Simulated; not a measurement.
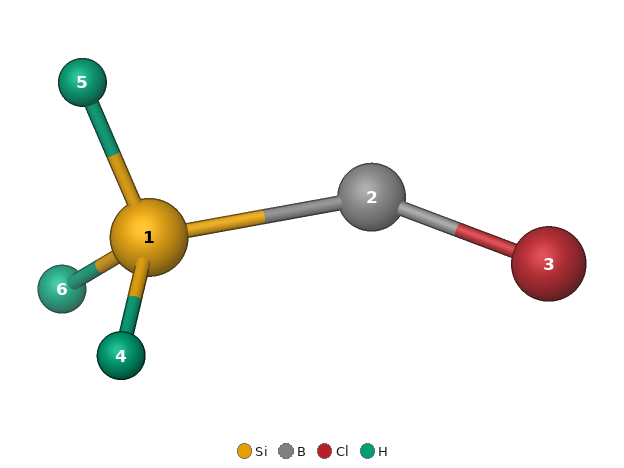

Atoms carry their numbers in the input. The species is neutral and a spin doublet. The geometry was computed by an optimisation with PBE-D4/def2-SVP. No frequency run is at hand to confirm it as a minimum.

**How are the neighbours of atom 2 arranged?**

B2 has 2 neighbours (Si1 at 2.01, Cl3 at 1.73 Å); the arrangement is bent.

**How are the neighbours of atom 1 arranged?**

Si1 has 4 neighbours (B2 at 2.01, H4 at 1.51, H5 at 1.51, H6 at 1.51 Å); the arrangement is tetrahedral.

Timing: a run of the calculation behind this (6 atoms in its input) took 31 s (wall time) on 2 threads of Arm Neoverse V2. The host was shared, so the time is rough. The program was a development build.
